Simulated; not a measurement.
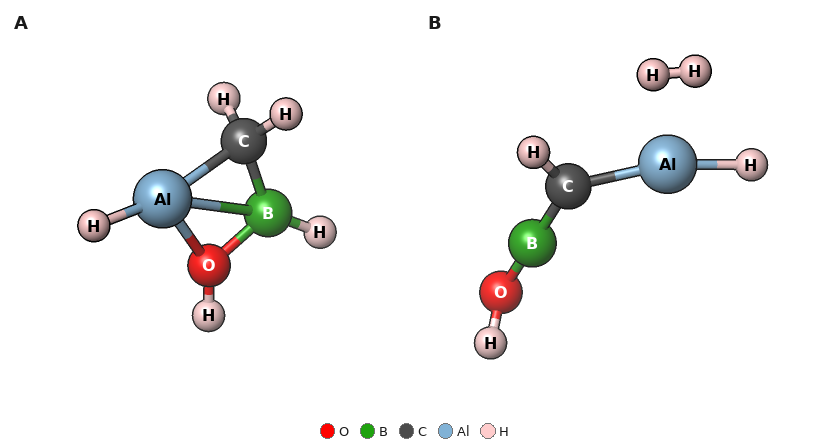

2 stationary structures of one formula. The species has charge +1 and is a spin singlet. Geometries: PBE0-D4/def2-TZVP. Electronic energies: RHF-CCSD(T) (frozen core)/def2-TZVPP, without zero-point energy. No frequency run is at hand to confirm each as a minimum. Each is one conformer, not always the lowest.

Question: Which is lowest in energy, and by how much?

Answer: A is lowest; B lies 50.9 kcal/mol above it.

Give E(B) − E(A) in kcal/mol at these levels too: PBE-D4/def2-TZVPP; PBE0-D4/def2-TZVP; PBE0-D4/def2-TZVPP; ωB97M-V/def2-TZVPP; B3LYP-D4/def2-TZVPP; r2SCAN-D4/def2-TZVPP; RHF-CCSD(T) (frozen core)/def2-TZVPP.

```
                               level  E(B) − E(A) (kcal/mol)
                   PBE-D4/def2-TZVPP                   +45.6
                   PBE0-D4/def2-TZVP                   +50.3
                  PBE0-D4/def2-TZVPP                   +50.2
                  ωB97M-V/def2-TZVPP                   +49.9
                 B3LYP-D4/def2-TZVPP                   +46.2
                r2SCAN-D4/def2-TZVPP                   +48.2
RHF-CCSD(T) (frozen core)/def2-TZVPP                   +50.9
```

Cost: 14 timed runs behind this (inputs of 9 atoms) needed 1.9 s to 1.8 min of wall time each (median 4.9 s), on 2 threads of Arm Neoverse V2. Of these: PBE-D4/def2-TZVPP (2 runs), 1.9 to 2.6 s each; PBE0-D4/def2-TZVP (2 runs), 42 s to 1.8 min each. This isn't a like-for-like benchmark. The hosts were shared with other jobs. The program was a development build.
